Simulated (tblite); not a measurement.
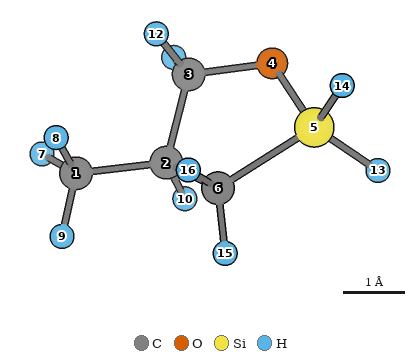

Figure 1. The structure as given in the input (ball-and-stick view, seen at a tilt; atoms are numbered from 1 in the order of the input). Bond lengths as drawn: C–C 1.52 to 1.53 Å, C–H 1.09 to 1.10 Å, C–O 1.41 Å, C–Si 1.91 Å, H–Si 1.46 Å and O–Si 1.64 Å.

**Run report: C₄H₁₀OSi, molecular dynamics**

C₄H₁₀OSi, SMILES C[C@H]1CO[SiH2]C1, computed with GFN2-xTB Langevin dynamics, gas phase (tblite 0.8.0).

Output
```
t/fs     T/K      E/eV
    0.0   487.9   -530.90499
   25.0   259.5   -530.24367
   50.0   324.4   -530.25744
   75.0   271.3   -529.82213
  100.0   514.3   -530.01600
  125.0   396.3   -530.06460
  150.0   611.3   -530.33628
  175.0   610.1   -530.03473
  200.0   508.7   -529.95768
  225.0   546.2   -530.01735
  250.0   562.1   -529.62913
  275.0   855.6   -529.61725
  300.0   721.2   -529.27761
  325.0   804.0   -529.58804
  350.0   799.4   -529.26482
  375.0   764.1   -529.16846
  400.0   823.2   -529.51302
  425.0   800.0   -529.21810
  450.0   892.2   -529.15979
  475.0   779.9   -529.02432
  500.0   867.0   -529.05763
  525.0   929.6   -529.25688
  550.0   616.4   -529.15720
  575.0   667.5   -528.98818
  600.0   802.2   -529.29305
  625.0   855.4   -529.96891
  650.0   464.4   -529.28453
  675.0   569.6   -529.64865
  700.0   564.4   -529.41853
  725.0   857.2   -529.84023
  750.0   625.8   -529.38252
  775.0   785.0   -529.66668
  800.0   666.6   -529.24039
  825.0   868.4   -529.55118
  850.0  1086.8   -529.86104
  875.0   957.9   -529.56760
  900.0   577.8   -528.94797
  925.0   882.3   -529.47080
  950.0   525.5   -529.15563
  975.0   562.9   -529.54047
 1000.0   680.8   -529.48497
```

Trajectory as extended XYZ (Å, eV, eV/Å), 6 of the 41 frames kept, from step=0 to step=40
```
16
Properties=species:S:1:pos:R:3:forces:R:3 step=0 time_fs=0.0 energy=-530.90499 temperature=487.9
C    -1.9077   -0.4740    0.0090    0.0036   0.0012  -0.0017
C    -0.5121   -0.0388   -0.4161   -0.0026   0.0034   0.0011
C    -0.1272    1.3209    0.1807   -0.0016   0.0004   0.0007
O     1.2655    1.4995    0.0889   -0.0037   0.0001   0.0035
Si    2.1240    0.1091    0.0284    0.0006   0.0045  -0.0009
C     0.5883   -1.0181    0.0044   -0.0071   0.0008  -0.0031
H    -2.6500    0.2569   -0.3064    0.0022  -0.0057   0.0053
H    -1.9618   -0.5749    1.0917   -0.0015  -0.0012  -0.0072
H    -2.1565   -1.4336   -0.4390    0.0007   0.0043   0.0030
H    -0.4827    0.0620   -1.5066    0.0016  -0.0015   0.0031
H    -0.6079    2.1488   -0.3478   -0.0004  -0.0015   0.0007
H    -0.4189    1.3662    1.2368   -0.0024   0.0008  -0.0012
H     2.9039    0.1047   -1.2039    0.0067  -0.0058  -0.0030
H     2.9275   -0.0429    1.2377    0.0076   0.0008   0.0018
H     0.6335   -1.8691   -0.6703   -0.0004  -0.0037  -0.0017
H     0.3745   -1.4078    1.0009   -0.0032   0.0031  -0.0004
16
Properties=species:S:1:pos:R:3:forces:R:3 step=8 time_fs=200.0 energy=-529.95768 temperature=508.7
C    -1.9719   -0.0582   -0.6418   -0.6417   1.2621   1.5088
C    -0.4673    0.0863   -0.6489    0.7518  -0.0129   1.2830
C    -0.0222    1.3376    0.2002   -1.8350  -0.6555  -0.8823
O     1.3236    1.3459    0.3221    1.6785   1.1397   0.4716
Si    2.1003   -0.0441    0.4205    0.0191  -2.5655  -0.8028
C     0.5223   -1.0427   -0.1590   -1.8326  -2.0705  -1.4633
H    -2.4924    0.9140   -0.7936    0.6997  -0.1749   0.1937
H    -2.3759   -0.4450    0.2774    0.1329  -0.1088   0.7788
H    -2.4111   -0.6528   -1.3671   -0.0978  -1.4494  -1.7229
H    -0.2413    0.2249   -1.6825    0.6386   0.6083  -0.7360
H    -0.3136    2.2392   -0.3489   -0.1486   0.1498   0.2930
H    -0.4899    1.2957    1.2026   -0.0633   0.1019  -0.4049
H     3.2365   -0.1450   -0.5737   -0.6743   0.3604   0.5830
H     2.4557   -0.7594    1.6669    0.0236   0.6145   0.0170
H     0.6674   -1.7073   -1.1066    0.2478   1.0185   1.4428
H    -0.0255   -1.8358    0.5128    1.1012   1.7823  -0.5593
16
Properties=species:S:1:pos:R:3:forces:R:3 step=16 time_fs=400.0 energy=-529.51302 temperature=823.2
C    -1.5958   -0.4681   -0.9242    0.0568   0.2079   3.5031
C    -0.1832    0.0081   -0.9688    2.1372  -0.9832  -0.3362
C    -0.0141    1.3841   -0.2711   -2.5538   0.0150   0.1757
O     0.9886    1.5397    0.6465    1.5802  -2.3424   0.3499
Si    1.7429    0.0210    0.8943    1.4015   1.7097  -0.2978
C     0.9788   -1.0006   -0.4988   -2.4639   2.5493   1.7855
H    -2.0988    0.4010   -1.1641   -1.6778   1.6139  -1.0461
H    -1.9563   -0.6234    0.1546    0.5356  -0.7267  -1.4292
H    -1.7661   -1.2109   -1.6348   -0.4903  -1.4220  -0.4404
H    -0.0549    0.0568   -2.0560    0.5532   0.7691  -0.0445
H     0.1087    2.0845   -1.0778    0.0008   0.8530  -0.1544
H    -1.0025    1.6171    0.3140    1.2508  -0.1804  -1.0506
H     3.2626    0.1600    0.6631   -1.1683   0.0616   0.3174
H     1.3466   -0.5533    2.1506   -0.0373   0.0140   0.5321
H     1.6554   -1.0947   -1.2949    0.3355  -1.2460  -0.7083
H     0.4498   -1.7659    0.0648    0.5398  -0.8928  -1.1564
16
Properties=species:S:1:pos:R:3:forces:R:3 step=24 time_fs=600.0 energy=-529.29305 temperature=802.2
C    -1.3354   -0.8020   -0.2715   -1.0780  -2.6261  -0.0200
C    -0.1731   -0.0822   -1.0113   -0.5355  -1.3549   0.4456
C    -0.1136    1.4065   -0.4972    2.6920   0.6517  -1.1246
O     0.9214    1.6085    0.4989    0.7700  -1.7223  -0.5104
Si    1.6134    0.1424    0.8025    0.6931   1.4216   3.0328
C     1.1383   -0.8482   -0.6140   -1.7389  -2.4712  -0.8359
H    -2.3377   -0.4150   -0.5085    0.4956   0.1409  -0.1226
H    -1.2710   -0.8368    0.8308    0.4307   0.7098  -0.5524
H    -1.4664   -2.0169   -0.4448    0.7247   2.7998  -0.3501
H    -0.2222   -0.2293   -2.1346   -0.6180   0.7625   1.1836
H     0.2545    2.1258   -1.3115   -0.9000  -0.9604   0.5160
H    -0.8529    1.8789    0.0912   -1.9457  -0.2439  -0.4209
H     3.0077    0.2188    1.1692    0.2086   0.2705  -0.1442
H     0.8611   -0.4263    1.9196    0.0290  -0.0601   0.3891
H     1.8403   -0.7867   -1.4045    0.5887  -0.1385  -0.8379
H     0.9657   -2.0310   -0.3853    0.1837   2.8207  -0.6479
16
Properties=species:S:1:pos:R:3:forces:R:3 step=32 time_fs=800.0 energy=-529.24039 temperature=666.6
C    -1.2693   -0.6687   -0.2343   -1.4256  -2.4085  -2.4600
C    -0.0997   -0.1678   -1.1009   -0.0168  -1.5432   1.1490
C    -0.0637    1.3639   -0.6935   -2.0597  -2.6818   0.6618
O     0.5547    1.4272    0.6055   -0.3070  -0.3298  -1.3388
Si    1.6492    0.2241    0.9221    0.4478   0.3224  -1.7833
C     1.2892   -0.8791   -0.6426   -2.6234   1.9753   0.2764
H    -2.2319   -0.2955   -0.6930    0.7344  -0.4415   0.1551
H    -1.3605   -0.3652    0.7610    0.6682   0.1244   1.4324
H    -1.3161   -1.8200   -0.3700   -0.0014   1.6488   0.7007
H    -0.4749   -0.5360   -2.1202    1.2405   1.3101   0.8162
H     0.4085    1.9810   -1.4122    0.3697   0.7279  -0.3874
H    -1.2495    1.4600   -0.6423    2.4340   1.2959   0.1816
H     3.0050    0.5242    0.3308   -0.1164   0.3794   0.9501
H     1.4851    0.0579    2.3289   -0.0279  -0.2489   0.3843
H     1.9298   -0.4801   -1.3831    1.1085  -0.1040  -0.7931
H     1.3183   -1.9560   -0.6469   -0.4249  -0.0265   0.0550
16
Properties=species:S:1:pos:R:3:forces:R:3 step=40 time_fs=1000.0 energy=-529.48497 temperature=680.8
C    -1.3572   -0.5106   -0.6088   -1.9877  -0.0484   1.9698
C     0.0185   -0.2331   -1.0959    1.0602   1.1880  -1.1111
C     0.3482    1.2535   -0.8571    0.6831   1.6799  -0.4078
O     0.7062    1.5610    0.4834   -0.4099  -1.3510   0.9489
Si    1.3984    0.2080    1.0732    1.6701   0.2764   0.5982
C     1.1571   -0.9534   -0.3841    0.0650  -1.0327   0.5183
H    -1.9356   -1.1956   -1.2483   -0.3799   1.4655  -0.6396
H    -1.9481    0.4003   -0.0184    1.3234  -2.0960  -2.2099
H    -1.2669   -1.2353    0.1670    0.3836  -0.4133   1.5460
H     0.1638   -0.5155   -2.1558   -0.5680   0.6140   0.0555
H     1.3531    1.5094   -1.2682   -1.1343  -0.0130  -1.3300
H    -0.4681    2.0219   -1.0494    0.9207  -1.1001  -0.4972
H     2.8746    0.3511    1.3336   -0.6518   0.1450  -0.1345
H     0.7440   -0.3277    2.2051   -0.5893  -0.1541   0.8972
H     2.0675   -1.0108   -1.0226   -0.7466  -0.0753   0.3445
H     0.8690   -1.9941   -0.0653    0.3616   0.9153  -0.5482
```

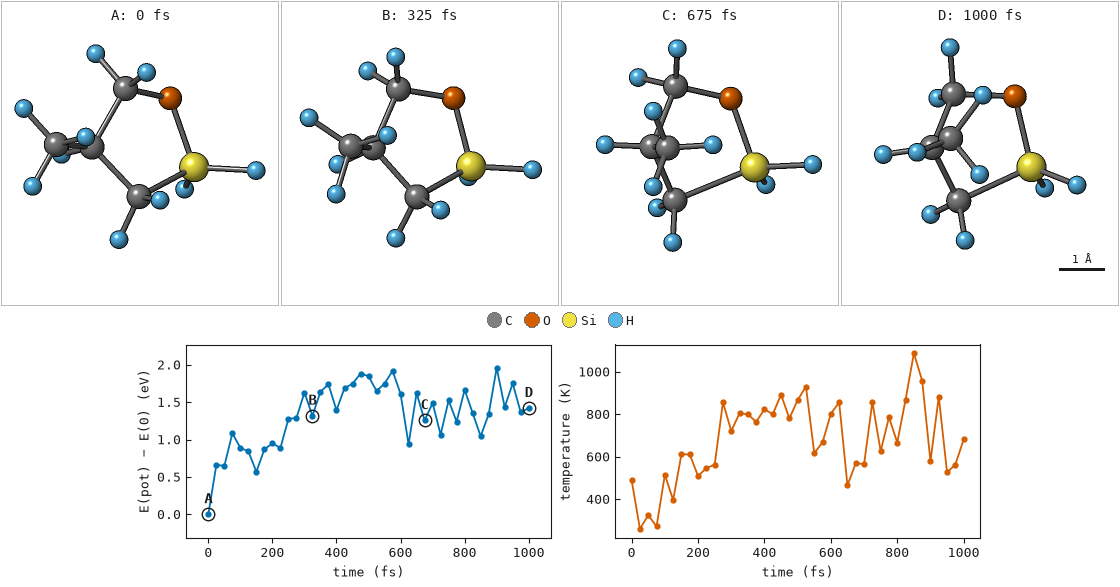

Figure 2. Frames of the molecular dynamics (ball-and-stick, seen at a tilt) above the curves, on which the letters mark them. The trajectory kept here has 41 frames over 1000 fs. The temperature starts at 488 K, ranges from 260 to 1087 K and averages 734 K over the second half. The potential energy ends 1.420 eV above its first value. After an unweighted best fit of the last frame on the first, the root-mean-square displacement is 1.15 Å.

This output came from the following input.

Input file
```
{"job": {"kind": "md", "xc": "GFN2-xTB", "basis": "xTB", "temperature": 600, "steps": 2000, "every": 50}, "charge": 0, "multiplicity": 1}
C     -1.907699    -0.474020     0.009038
C     -0.512059    -0.038821    -0.416108
C     -0.127174     1.320941     0.180742
O      1.265510     1.499547     0.088920
Si     2.123991     0.109134     0.028440
C      0.588317    -1.018109     0.004431
H     -2.650048     0.256854    -0.306353
H     -1.961796    -0.574903     1.091723
H     -2.156541    -1.433584    -0.438970
H     -0.482699     0.061992    -1.506562
H     -0.607925     2.148784    -0.347801
H     -0.418919     1.366203     1.236797
H      2.903917     0.104717    -1.203946
H      2.927453    -0.042899     1.237685
H      0.633526    -1.869088    -0.670327
H      0.374546    -1.407804     1.000878
```

The first line tells a small driver script what to run in tblite; the rest is the geometry in Å.

Launch command:
```bash
OMP_NUM_THREADS=1 python <driver script> task.json out
```

Summary

- outcome: finished
- mean temperature over the second half: 734 K
- trajectory: 41 frames kept, 1000 fs
- hardware: 1 CPU thread, shared host
- wall time: 38 s
- peak memory: 0.18 GiB
